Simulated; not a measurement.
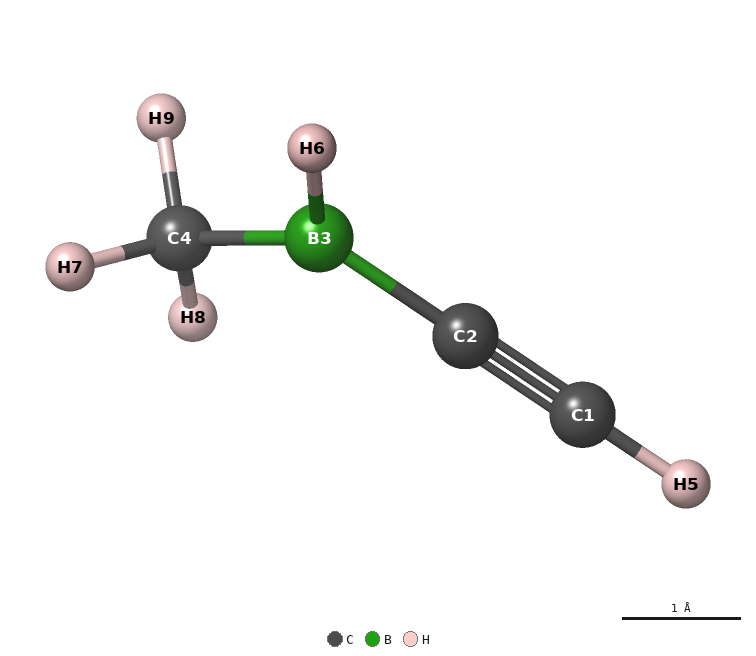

(Drawn from a calculation with the program.)

Numbered structure. Geometry: moved along internal coordinates away from the minimum.

Which atoms are bonded, and how long are the bonds?

```csv
bond,length (Å),order
C1–C2,1.209,triple
C1–H5,1.066,single
C2–B3,1.512,single
B3–C4,1.556,single
B3–H6,1.317,single
C4–H7,1.097,single
C4–H8,1.090,single
C4–H9,1.098,single
```

Timing: the run behind this (9 atoms in its input) needed 1.1 s (wall time) on 4 threads (processor not recorded). The program was a development build.
